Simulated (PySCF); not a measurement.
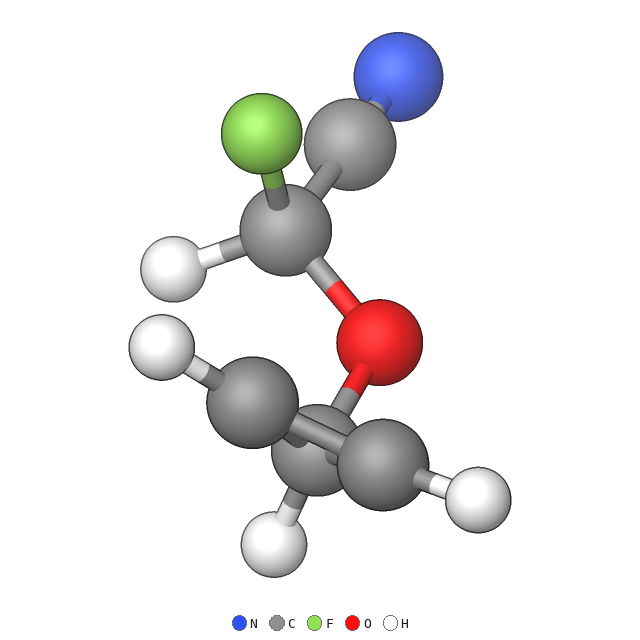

Geometry: an image of a reaction path computed with GFN2-xTB, not a minimum. Method: PBE0/pcSseg-1, gas phase (PySCF 2.14.0).

Computed properties:

The species is C5H4FNO (`N#C[C@H](F)OC1C=C1`).
- dipole moment: 4.85 D
- HOMO energy (Kohn–Sham orbital): −8.62 eV
- LUMO energy (Kohn–Sham orbital): −0.63 eV
- HOMO–LUMO gap: 7.99 eV

The PBE0/pcSseg-1 NMR shielding run behind this (12 atoms in its input) needed 15 s (wall time) on one thread of Arm Neoverse V1, with a peak memory of 0.8 GiB. The host was shared with other jobs, which can slow a run.
